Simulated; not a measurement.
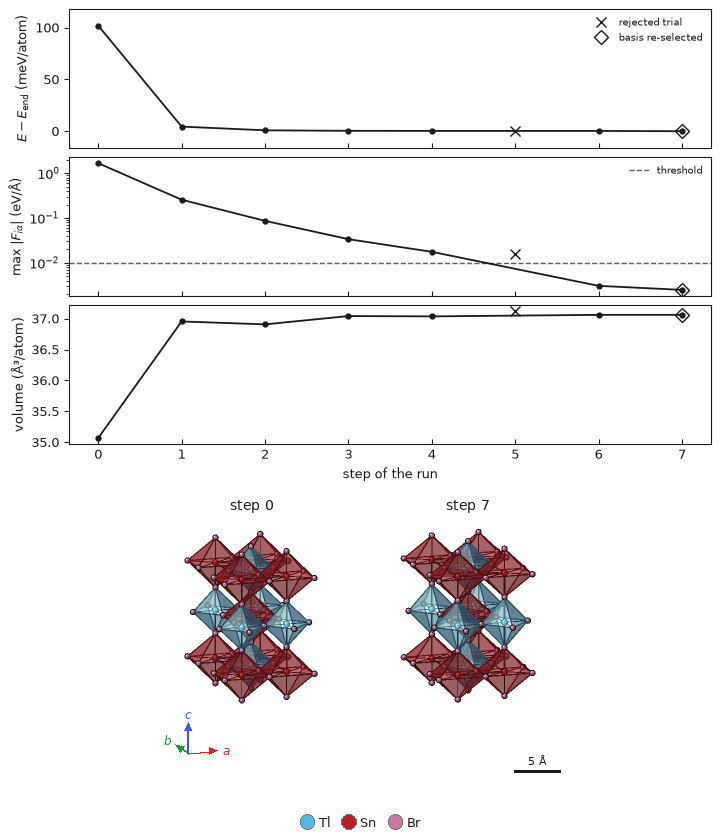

First and last geometry of a relaxation of a crystal of TlSnBr$_{5}$ (built on the AlCrF5-71 type type), with the history of the run. A polyhedral model of the conventional cell (2 times the calculation's cell), seen slightly off an axis. Lengths and directions refer to the drawn axes.

Method: DFT, PBEsol, plane waves, PAW. (plane-wave cutoff 420 eV; k-point mesh 6 × 6 × 6; occupations fermi dirac; smearing width 0.03 eV; no spin polarisation; cell and atoms relaxed; force threshold 0.01 eV/Å; at most 120 steps)

### Did the run converge, and what did it change?

It converged. The energy falls by 102 meV per atom in 5 accepted moves (7 points after the start). Largest force component: 1.7 eV/Å at the start, 0.0025 eV/Å at the end. Pressure: 3.98 GPa at the start and −0.01 GPa at the end. The line search rejected the trial step at point 5 of the run, counted from 0. The SCF was repeated once at an unchanged geometry on a basis and grid sized afresh for the cell, which shifted the energy by 0.3 meV per atom at most. The largest moves relative to the cell, 0.25 Å, are those of Br atoms. Sn and Tl stay in place. Cell: a 5.164 → 5.379 Å (+4.2 %), b 8.884 → 8.736 Å (−1.7 %), c 10.701 → 11.041 Å (+3.2 %). Volume +5.7 %. Among the contacts that change: Br–Br 3.699 → 3.139 Å, Br–Tl 2.562 → 2.812 Å, Br–Tl 2.592 → 2.799 Å, Br–Tl 2.582 → 2.690 Å. Among the angles between lasting bonds that change: Sn–Br–Sn 108.8° → 119.5°, Br–Sn–Br 108.8° → 119.5°, Br–Sn–Br 71.2° → 60.5°. The space group stays Immm (No. 71). Cost: 53 s on 4 threads of Arm Neoverse V1 (shared host), peak memory 0.87 GiB.
